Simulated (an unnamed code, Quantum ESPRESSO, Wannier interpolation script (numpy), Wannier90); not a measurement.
# Turning the moments of free-standing square Co monolayer, spacing 2.65 A

The moments of free-standing square Co monolayer, spacing 2.65 A are set along different axes. Does the Hall vector follow them, and does its size change?

Program: the unnamed code. Level of theory: PBE, plane waves, spinors with spin–orbit coupling; Wannier interpolation. Results are calculated unless marked as measured.

### Step 1. Starting point

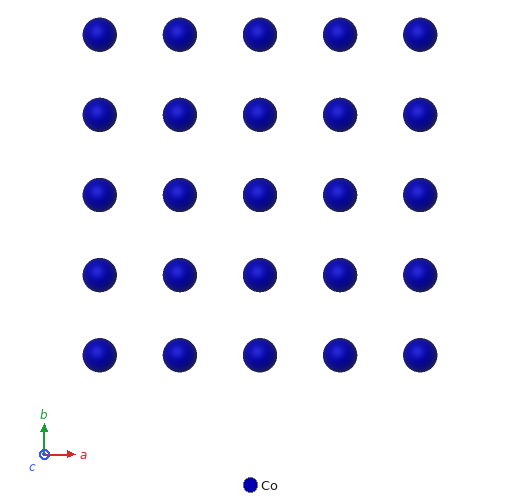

The starting structure, seen from above (cobalt blue). 4×4×1 cells are drawn. Some periodic images of atoms are drawn too.

The cell holds 1 atom: 1 Co. Cell: a = 2.650 Å, b = 2.650 Å, c = 14.000 Å, α = 90.0°, β = 90.0°, γ = 90.0°. model lattice. Vacuum lies along c.

 

### Step 2. SCF on spinors, the unnamed code

Without spin–orbit coupling the anomalous Hall conductivity of a collinear magnet vanishes, so the run uses two-component states. It also sets the energy scale for the windows of the Wannier step. With the coupling on, the direction of the moments lowers the symmetry and decides which components may be finite. A path through the zone is solved too, as a test for the model.

Starting order: parallel moments, majority spin along (0.00, 0.00, 1.00).

Contents of input.yaml:

```yaml
crystal:
  lattice:
    - [2.65, 0.0, 0.0]
    - [0.0, 2.65, 0.0]
    - [0.0, 0.0, 14.0]
  atoms:
    - { symbol: Co, position: [0.0, 0.0, 0.5], spin: 2.0, spin_axis: [0.0, 0.0, 1.0] }
kpoints:
  mp_grid: { grid: [8, 8, 1] }
  band_path:
    path: [[0.0, 0.0, 0.0], [0.0, 0.5, 0.0], [0.5, 0.5, 0.0], [0.0, 0.0, 0.0]]
    npoints: 15
scf:
  occupations: { method: fermi_dirac, width: 0.05 }
  n_extra_bands: 11
  max_iter: 120
hamiltonian:
  xc: pbe
  pseudopotentials: { kind: nc_fr }
magnetization:
  noncollinear: true
  spin_orbit: true
basis:
  ecutwfc: 1040.0
output:
  write_bands: true
  eigenvalues: true
checkpoint:
  write: ck
```

The run is started by

```
$ dft run input.yaml --threads 2 --pin off --max-ram 6144MiB --backend cpu --events-out ev --progress --plain --runs-dir out
```

Numbers of over 12 decimals in the logs are rounded to 6 here.

What it wrote:

```text
Warning: basis.ecutwfc = 1040 eV is below the records' recommended 1306.14654 eV, and the density's cutoff is lower with it unless basis.ecutrho_ratio is high enough to keep the records' density cutoff: compare with a run at a higher cutoff
scf.n_extra_bands = 11 over 17 filled bands (N_el = 17.0): the run solves 28 bands
Engine: dft, aarch64-unknown-linux-gnu
Pseudopotentials: kind: nc_fr
[...]
k-point 0: bands = [... 13 lower, -3.5379, -3.4762, -3.3204, -2.1170, -1.5582, -1.4790, -0.9092, -0.7881, ... 7 higher]
  k-point 1: bands = [... 13 lower, -3.5604, -3.5551, -3.2093, -2.0314, -1.9365, -1.5006, -0.7438, -0.4455, ... 7 higher]
  k-point 2: bands = [... 13 lower, -3.7551, -3.5281, -2.8550, -2.4383, -1.8131, -1.4665, -0.9983, 0.7372, ... 7 higher]
  k-point 14: bands = [... 13 lower, -2.5489, -2.5023, -2.4068, -1.1989, -0.6302, 3.8541, 3.9315, 3.9753, ... 7 higher]
[key lines of the parts left out:]
SCF converged after 11 iterations
Magnetization: |M| = 2.1512 μB,  M = (+0.0000, -0.0000, +2.1512) μB
Free energy (F): -4161.326122 eV
Fermi energy:    -1.797624 eV
```

Wall time 36 s (2 threads of Arm Neoverse V2, shared host); peak memory 0.88 GiB; 71 s of CPU time.

Numbers from this step:

- Fermi energy: -1.798 eV
- magnetization: 2.151 μB

The run ends ferromagnetic, in the typed pattern.

The cutoff lies under the one recommended for these potentials, to save time; total energies need not be converged at it.

### Step 3. Wannier functions

Hall sums need up to millions of k-points, far too many to solve directly. Wannier functions carry the Hamiltonian from a coarse mesh to any point. States in the frozen window are kept exactly on the mesh, and the wide outer window gives the s and p orbitals states to project on.

Trial orbitals: Co 4s, Co 4p and Co 3d (18 spinor functions). The windows are counted from the Fermi energy of the run before: outer to 38.0 eV above it, frozen to 3.0 eV.

input.yaml, the sections that differ from step 2:

```yaml
kpoints:
  mp_grid: { grid: [8, 8, 1] }
checkpoint:
  read: ck
  post_process_only: true
output:
  wannier:
    kmesh: [5, 5, 1]
    projections:
      - { species: Co, l: s, shell: 4 }
      - { species: Co, l: p, shell: 4 }
      - { species: Co, l: d, shell: 3 }
    seedname: w
    disentanglement: { window: [-6.61, 36.2], frozen_window: [-6.61, 1.2] }
# crystal, scf, hamiltonian, magnetization, basis: as in step 2
```

What it wrote:

```text
[...]
Co: the file doesn't list 4p, so it is added from the neutral free atom
[...]
Crystal: 1 atoms, lattice volume = 98.315 Å³
Basis set: ecut = 1040 eV, 7417 PW (Γ)
Bands: 28, of which v1, the nominal top of the filled ones, is band 17 counted from 1 (16 counted from 0)
Symmetry: 8 space group operations + 8 with time reversal
[...]
k-points: 15 of 64 (time reversal used)
[...]
--- Band table (eV; the first three rows and the last of 15) ---
  k-point 0: bands = [... 13 lower, -3.5379, -3.4762, -3.3204, -2.1170, -1.5582, -1.4790, -0.9092, -0.7881, ... 7 higher]
  k-point 1: bands = [... 13 lower, -3.5604, -3.5551, -3.2093, -2.0314, -1.9365, -1.5006, -0.7438, -0.4455, ... 7 higher]
  k-point 2: bands = [... 13 lower, -3.7551, -3.5281, -2.8550, -2.4383, -1.8131, -1.4665, -0.9983, 0.7372, ... 7 higher]
  k-point 14: bands = [... 13 lower, -2.5489, -2.5023, -2.4068, -1.1989, -0.6302, 3.8541, 3.9315, 3.9753, ... 7 higher]
[key lines of the parts left out:]
Magnetization: |M| = 2.1512 μB,  M = (-0.0000, -0.0000, +2.1512) μB
Free energy (F): -4161.326122 eV
Fermi energy:    -1.797624 eV
```

Wall time 3.6 min (2 threads); peak memory 1.9 GiB.

The run warns that some states missed the solver's threshold; the test on the path below shows whether that reached the model.

The run wrote the overlaps, projections and energies for the next step.

### Step 4. Interpolation on dense meshes

The Berry curvature peaks sharply where spin–orbit coupling splits states near the Fermi energy, so the sum is repeated on finer meshes, and a temperature smooths the occupation step.

A script picks the subspace from the projections, lowers the spread by a short descent, and takes spin and orbital operators from the orthonormalised projections. Pairs of states closer than 0.02 eV are damped in the spin and orbital sums (the key broadening serves the optics alone). Meshes are rounded to multiples of the Wannier mesh, and the results are averaged over the point group, which imposes its zeros and equalities. The tops of the windows are set anew from the energies on the Wannier mesh. The cell holds 14.0 Å along the normal, vacuum included. Logs give S/cm of that cell; tables and results give the sheet's conductance, and components with a current or field along the normal have no meaning. The axis is that of the majority spin, which the programs print as a positive magnetization.

Contents of berry.in:

```
seed = w
model = projections
fermi_energy = -1.79762
temperature = 300
threads = 2
electrons = 9
moments = 0.000 -0.000 2.082
meshes = 60 60 1  130 130 1  200 200 1
reduce_mesh = true
outer_window = -6.61 36.17
frozen_window = -6.61 1.20
subspace_iterations = 15
spread_steps = 150
start = atomic
broadening = 0.1
plane = -0.5 -0.5 -0.0  1 0 0  0 1 0
plane_points = 61
node_window = 0.2
node_mesh = 14
tight_binding_limit = true
bands_file = bands.tsv
path = 0 0 0  0 0.5 0  0.5 0.5 0  0 0 0
check_window = 1.5
```

The run is started by

```
$ python berry.py berry.in
```

What it wrote:

```text
Wannier interpolation of Berry-phase quantities

 bands 124, functions 18, k-points 25 (5 5 1), neighbours 6
 states in the outer window: 102 to 115; frozen: 10 to 14
 subspace: Omega_I = 13.0173 A^2 after 15 iterations; least singular value of the projections 1.37e-01; spread descent 42 steps; share on the trial orbitals 0.9615
 total spread 20.8555 A^2
   n      centre (A)                     spread (A^2)
   1    0.0000    0.0000    6.9997     1.7387
   2    0.0000    0.0000    6.9990     1.7704
   3    0.0000    0.0000    7.0003     2.5182
   4    0.0000    0.0000    7.0011     2.6171
   5    0.0000    0.0000    7.0000     1.7771
   6    0.0000    0.0000    7.0000     1.8433
[...]
sums are averaged over 16 operations of the point group (8 with time reversal)
 Fermi level of the model for 9 electrons at 300 K: -1.7546 eV (+43 meV from the typed one)

 bands on the path within 1.5 eV of the Fermi level: miss against the run's own, r.m.s. 22.8 meV, largest 174 meV (530 levels)
 model ready after 2 s

 anomalous Hall conductivity at the Fermi level (S/cm)
   mesh            T = 0: yz          zx          xy    |  T: yz          zx          xy       seconds   points summed
   60   60    1          0.0         0.0        78.6  |         0.0         0.0        81.1       0.9      3600
  130  130    1          0.0         0.0        74.6  |         0.0         0.0        82.0       0.7      2625
  200  200    1          0.0         0.0        79.9  |         0.0         0.0        81.5       1.4      5775
 mesh 60 60 1: spin Hall z:xy x:yz y:zx      35.6      -0.3       0.9; orbital     499.0     -59.6      96.1; Nernst   0.000   0.000  -0.311
 mesh 130 130 1: spin Hall z:xy x:yz y:zx      34.4      -0.3       1.2; orbital     500.1     -59.6      95.1; Nernst   0.000   0.000  -0.306
 mesh 200 200 1: spin Hall z:xy x:yz y:zx      35.0      -0.3       1.1; orbital     499.6     -59.6      95.7; Nernst   0.000   0.000  -0.299
 without the off-diagonal position elements, mesh 130 130 1, at T:         0.0         0.0        84.1
 largest part removed by the averaging on the shifted mesh 60 60 1 (noise of model and mesh): ahc 0, shc 0, ohc 1

 at the Fermi level, T = 300 K: states below 9.000, density of states 2.517 /eV a cell
 anomalous Nernst conductivity yz zx xy (A/(m K)):     0.000     0.000    -0.299
 plasma energies xx yy zz (eV):    3.647    3.647    0.000
 spin moment of the model (muB):    0.000    0.000    2.114
 orbital moment about the atoms (muB):   0.0000   0.0000   0.1647
 spin Hall conductivity ((hbar/e) S/cm); rows current, columns field
   x         0.0        0.0        0.0
             0.0        0.0       -0.3
             0.0       -1.1        0.0
   y         0.0        0.0        0.3
             0.0        0.0        0.0
             1.1        0.0        0.0
   z         0.0       35.0        0.0
           -35.0        0.0        0.0
             0.0        0.0        0.0
 orbital (atom-centred) Hall conductivity ((hbar/e) S/cm); rows current, columns field
   x         0.0        0.0        0.0
             0.0        0.0      -59.6
             0.0      -95.7        0.0
   y         0.0        0.0       59.6
             0.0        0.0        0.0
            95.7        0.0        0.0
   z         0.0      499.6        0.0
          -499.6        0.0        0.0
             0.0        0.0        0.0
[...]
curvature map on 61 x 61 points: largest |Omega| x y z (A^2)        0.0        0.0       37.9

 touching points of neighbouring bands within 0.2 eV: 10 found (0 s; the search isn't exhaustive)
    k (fractional)              lower band  E-EF (eV)  Chern number
  -0.2576  -0.1410   0.0000       10       0.033 line or unresolved
  -0.1410  -0.2576   0.0000       10       0.033 line or unresolved
   0.1555   0.2220   0.0000       10      -0.015 line or unresolved
   0.2220   0.1555   0.0000       10      -0.015 line or unresolved
  -0.1195   0.3139   0.0000       10       0.118 line or unresolved
   0.3153  -0.1190   0.0000       10       0.120 line or unresolved
  -0.1937   0.1713   0.0000       10      -0.041 line or unresolved
   0.1713  -0.1937   0.0000       10      -0.041 line or unresolved
  -0.4202  -0.0512   0.0000        8       0.101 line or unresolved
  -0.0512  -0.4202   0.0000        8       0.101 line or unresolved

 done after 7 s
```

Wall time 7.2 s (2 threads); peak memory 0.23 GiB; 11 s of CPU time.

Counting electrons on the dense mesh moves the Fermi energy by +43 meV from the typed one; the mesh and smearing of the self-consistent run and the miss of the model all enter. All sums of the script use the moved value.

The model follows the run's bands within 1.5 eV of the Fermi energy to 23 meV r.m.s. and 174 meV at worst, inside the 50 and 400 meV that were set as limits.

On the meshes from coarse to fine the Hall conductance at 300 K reads 0.293, 0.296 and 0.294 e²/h. The last step changes it by under 1 %, so at the Fermi energy the sum has settled for this model.

On the meshes from coarse to fine the spin Hall component z:xy at 300 K reads 0.129, 0.124 and 0.126 (hbar/e) e²/h. The last step changes it by about 2 %, so at the Fermi energy the sum has settled for this model.

T = 300 K, mesh [200, 200, 1]. Anomalous Hall conductivity, xy against shift of the Fermi energy, zero at the neutral filling:

| shift of the Fermi energy (eV) | anomalous Hall conductivity, xy (e²/h) |
| --- | --- |
| -1.4 | -0.212 |
| -1.2 | -0.249 |
| -1.0 | -0.19 |
| -0.8 | -1.23 |
| -0.6 | -1.45 |
| -0.4 | -0.212 |
| -0.2 | 0.095 |
| 0.0 | 0.295 |
| 0.2 | 0.259 |
| 0.4 | 0.947 |
| 0.6 | 0.424 |
| 0.8 | 0.155 |
| 1.0 | -0.001 |
| 1.2 | 0.0570 |
| 1.4 | 0.0500 |

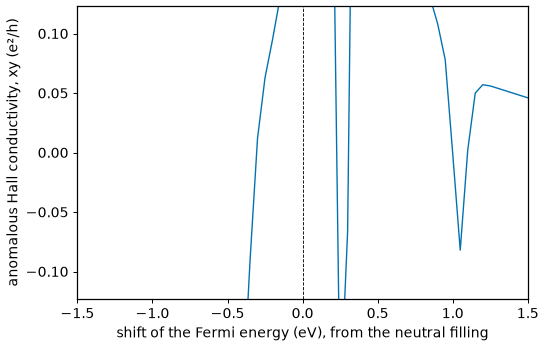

Anomalous Hall conductivity, xy, plotted against shift of the Fermi energy.

T = 300 K, mesh [200, 200, 1]. Table of spin Hall conductivity, z:xy by shift of the Fermi energy, zero at the neutral filling:

| shift of the Fermi energy (eV) | spin Hall conductivity, z:xy ((hbar/e) e²/h) |
| --- | --- |
| -1.4 | 0.00600 |
| -1.2 | -0.0440 |
| -1.0 | -0.216 |
| -0.8 | -0.627 |
| -0.6 | -0.677 |
| -0.4 | -0.089 |
| -0.2 | -0.001 |
| 0.0 | 0.126 |
| 0.2 | 0.08 |
| 0.4 | 0.499 |
| 0.6 | 0.238 |
| 0.8 | 0.096 |
| 1.0 | 0.077 |
| 1.2 | 0.0440 |
| 1.4 | 0.0360 |

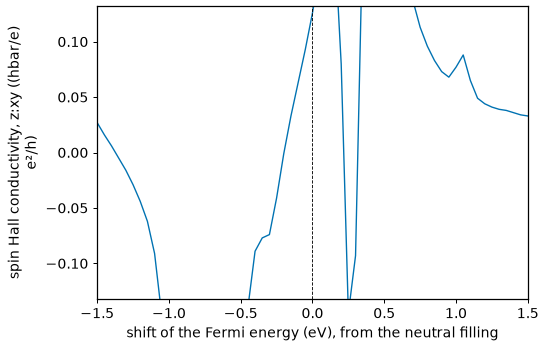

Spin Hall conductivity, z:xy, plotted against shift of the Fermi energy.

### Step 5. The state with spin–orbit coupling, the unnamed code

The moments are set along another axis, and the chain is run anew.

Starting order: parallel moments, majority spin along (1.00, 0.00, 0.00).

input.yaml, the sections that differ from step 3:

```yaml
crystal:
  lattice:
    - [2.65, 0.0, 0.0]
    - [0.0, 2.65, 0.0]
    - [0.0, 0.0, 14.0]
  atoms:
    - { symbol: Co, position: [0.0, 0.0, 0.5], spin: 2.0, spin_axis: [1.0, 0.0, 0.0] }
kpoints:
  mp_grid: { grid: [8, 8, 1] }
  band_path:
    path: [[0.0, 0.0, 0.0], [0.0, 0.5, 0.0], [0.5, 0.5, 0.0], [0.0, 0.0, 0.0]]
    npoints: 15
output:
  write_bands: true
  eigenvalues: true
checkpoint:
  write: ck
# scf, hamiltonian, magnetization, basis: as in step 3
```

The run is started by

```
$ dft run input.yaml --threads 2 --pin off --max-ram 6144MiB --backend cpu --events-out ev --progress --plain --runs-dir out
```

What it wrote:

```text
[...]
Crystal: 1 atoms, lattice volume = 98.315 Å³
Basis set: ecut = 1040 eV, 7417 PW (Γ)
Bands: 28, of which v1, the nominal top of the filled ones, is band 17 counted from 1 (16 counted from 0)
Symmetry: 4 space group operations + 4 with time reversal
[...]
k-points: 25 of 64
Projection manifold: j_resolved (fully-relativistic pseudo-atomic orbitals)
[...]
k-point 0: bands = [... 13 lower, -3.5626, -3.4770, -3.3086, -2.1254, -1.5174, -1.5107, -0.9090, -0.7874, ... 7 higher]
  k-point 1: bands = [... 13 lower, -3.6125, -3.5216, -3.2024, -2.0559, -1.9091, -1.5025, -0.7413, -0.4453, ... 7 higher]
  k-point 2: bands = [... 13 lower, -3.7769, -3.5216, -2.8519, -2.4387, -1.8097, -1.4681, -0.9950, 0.7375, ... 7 higher]
  k-point 24: bands = [... 13 lower, -2.5326, -2.4713, -2.4437, -1.1970, -0.6311, 3.8800, 3.8827, 4.0235, ... 7 higher]
[key lines of the parts left out:]
SCF converged after 11 iterations
Magnetization: |M| = 2.1524 μB,  M = (+2.1524, -0.0000, +0.0000) μB
Free energy (F): -4161.327196 eV
Fermi energy:    -1.801650 eV
```

Wall time 46 s (2 threads); peak memory 0.96 GiB.

Numbers from this step:

```
Fermi energy  : -1.802 eV
magnetization : 2.152 μB
```

The run ends ferromagnetic, in the typed pattern.

[end of part 1 of 2]

[Logs and program files are shortened in this print: banners, set-up blocks, solver, clock and traceback lines can be left out without a mark of their own.]

[Logs are printed without paths, hosts, clocks, repeated set-up lines and the standing remarks that a program may print on its own settings, such as how far it seeks lower states.]

[Hosts, paths, dates, database ids (printed as entryN), source tags and the programs' standing remarks are cut or masked in the printed files.]

[Where a cell is said to come from a database of computed structures, the database is the Materials Project.]

[Lattice constants of own cells that a recipe calls measured were typed without a cited source.]

[This study's Quantum ESPRESSO runs used version 7.5.]
